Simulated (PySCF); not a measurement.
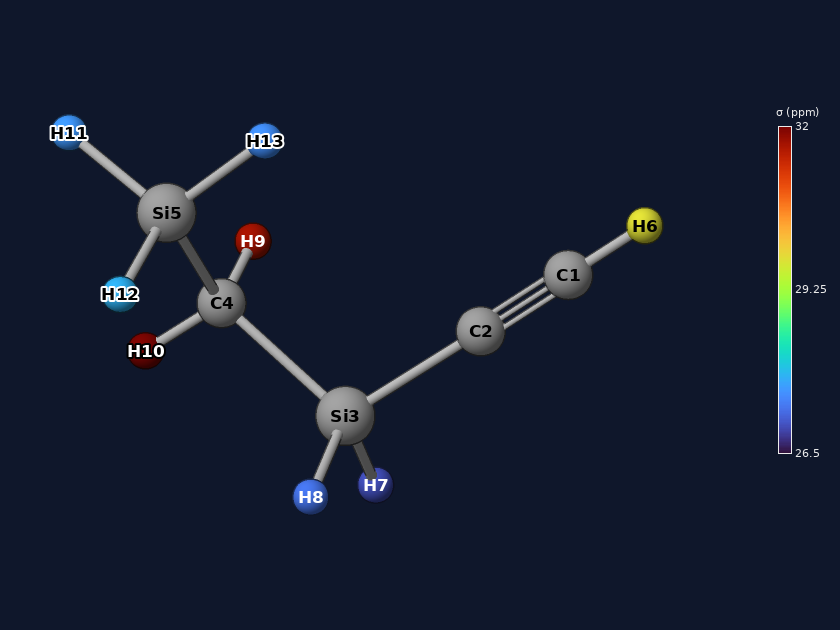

Atoms are coloured by their isotropic NMR shieldings (H only, the others grey). The geometry was computed by an optimisation with GFN2-xTB. No frequency run is at hand to confirm it as a minimum. Properties computed with GIAO PBE0/pcSseg-1 NMR shielding, non-relativistic, gas phase (PySCF 2.14.0).

Q: Which H atom is the most shielded (lowest chemical shift)?

A: H10 (31.98 ppm).

Q: Which H atom is the least shielded (highest chemical shift)?

A: H7 (26.98 ppm).

Q: How wide is the range of H shifts?

A: 5.00 ppm.

Give the isotropic NMR shieldings of the H atoms atom by atom.

```tsv
atom	σ (ppm)
H6	29.77
H7	26.98
H8	27.27
H9	31.69
H10	31.98
H11	27.59
H12	27.80
H13	27.52
```

The geometry is semi-empirical. Around Si such bond lengths and angles can be off by a tenth of an ångström or more and by several degrees, and values that hang on the shape move with them.

Time and hardware: the PBE0/pcSseg-1 NMR shielding run behind this (13 atoms in its input) took 22 s of wall time on one thread of Intel Xeon Platinum 8488C, with a peak memory of 0.69 GiB. The host was shared with other jobs.
